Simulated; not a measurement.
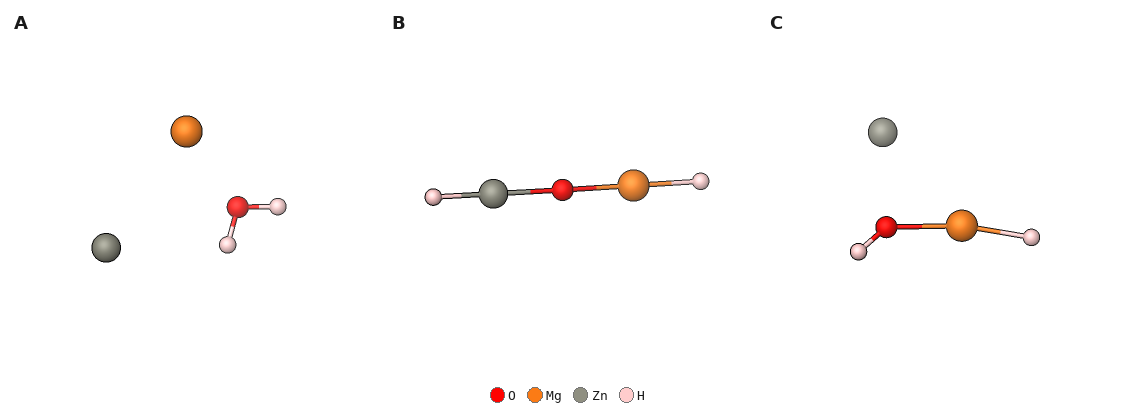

3 stationary structures of one formula. Geometries: PBE0-D4/def2-TZVP. Electronic energies: RHF-CCSD(T) (frozen core) with 3s3p of Cu, Zn/def2-TZVPP, without zero-point energy. No frequency run is at hand to confirm each as a minimum.

**Which is lowest in energy, and by how much?**

B is lowest (C∞v); C lies 4.9 kcal/mol above it (Cs), A lies 23.5 kcal/mol above it (C1).

Time and hardware: 3 timed runs behind this (inputs of 5 atoms) took 15 to 17 s of wall time each, on 2 threads of Intel Xeon 6975P-C. The hosts were shared, so the times are rough. The program was a development build.
